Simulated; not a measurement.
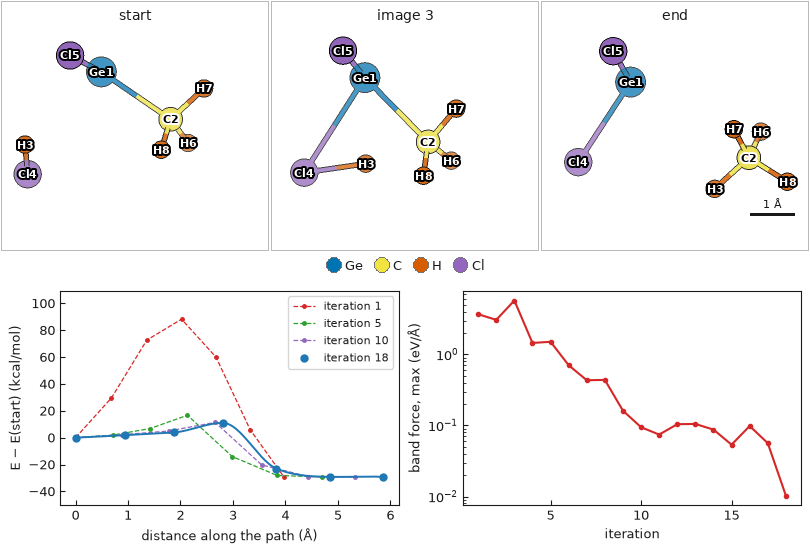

NEB run on CH4Cl2Ge, made up at the start of CH3ClGe and HCl. Images are numbered from 0 (start) to 6 (end). The plot follows the band through its iterations. The picture is a ball-and-stick view, seen at a tilt.

Computed with RKS PBE0-D4/def2-SVP. Settings: 5 movable images; climbing image.

Q: Did the band converge, and can the barrier be trusted?

A: The run is converged, with reservations. The band converged in 18 iterations. The largest component of the band force went from 3.7 to 0.01 eV/Å. The climbing image converged on the top of the path. The largest force component is 0.29 eV/Å at the start and 0.29 eV/Å at the end; unless such forces sit on atoms held in place, that end is no minimum, and the barrier measured from it can be far off. The first iteration put the highest image at 88.2 kcal/mol. The highest point, image 3, lies 11.0 kcal/mol above the start and 40.2 kcal/mol above the end; the end is at −29.2 kcal/mol relative to the start.

Limits of the set-up: the start holds two separate molecules, 2.4 Å apart at their closest, whose relative position is a soft coordinate.

The run took 5.8 min on 4 threads of Intel Xeon @ 2.50GHz, with other jobs on the host.
